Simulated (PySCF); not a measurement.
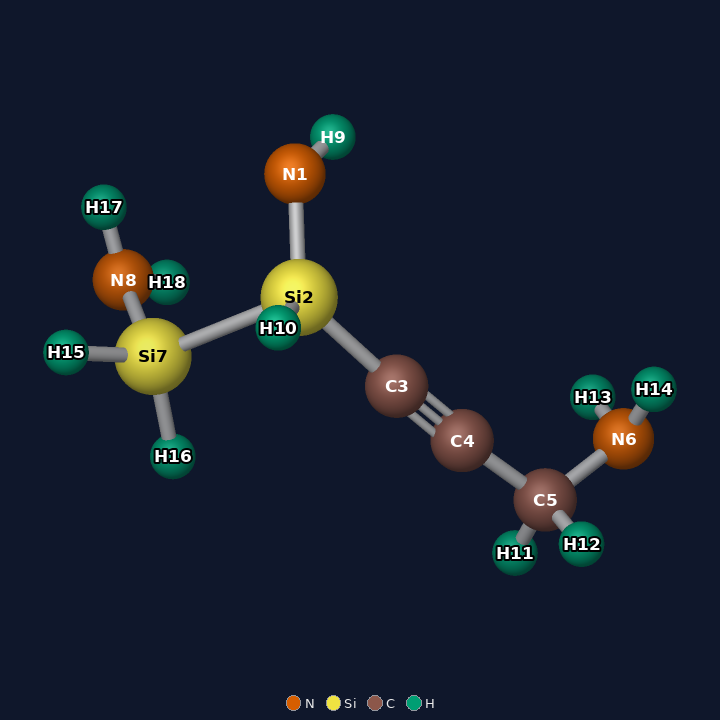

The species is neutral and a spin doublet. The geometry was computed by an optimisation with GFN2-xTB. No frequency run is at hand to confirm it as a minimum. Level of theory: UKS B3LYP, pcH-1 on C H N Si, non-relativistic (PySCF 2.14.0). Fermi-contact and spin-dipolar terms alone, no spin-orbit part.

**Which nucleus has the largest dipolar (anisotropic) hyperfine coupling?**

14N at N1: principal values −32.9, −31.5, 64.4 MHz.

List the isotropic and dipolar parts for the nuclei with the largest dipolar parts, one of each equivalent set.

```csv
atom,isotope,a_iso (MHz),dipolar part (MHz)
N1,14N,21.8,"−32.9, −31.5, 64.4"
Si7,29Si,−133.2,"−49.5, 24.2, 25.2"
H9,1H,−44.1,"−40.5, −7.0, 47.5"
Si2,29Si,58.6,"−7.6, 1.3, 6.2"
H10,1H,93.2,"−3.1, −1.5, 4.6"
H16,1H,51.5,"−3.3, −0.6, 3.9"
H17,1H,−2.2,"−3.8, 0.6, 3.2"
H15,1H,32.7,"−3.0, −0.7, 3.7"
```

The geometry is semi-empirical. Around Si such bond lengths and angles can be off by a tenth of an ångström or more and by several degrees, and values that hang on the shape move with them.

Cost: the PySCF run behind this (18 atoms in its input) took 2.8 min of wall time on one thread of Arm Neoverse V2, with a peak memory of 1.1 GiB. The host was shared with other jobs, which can slow a run.
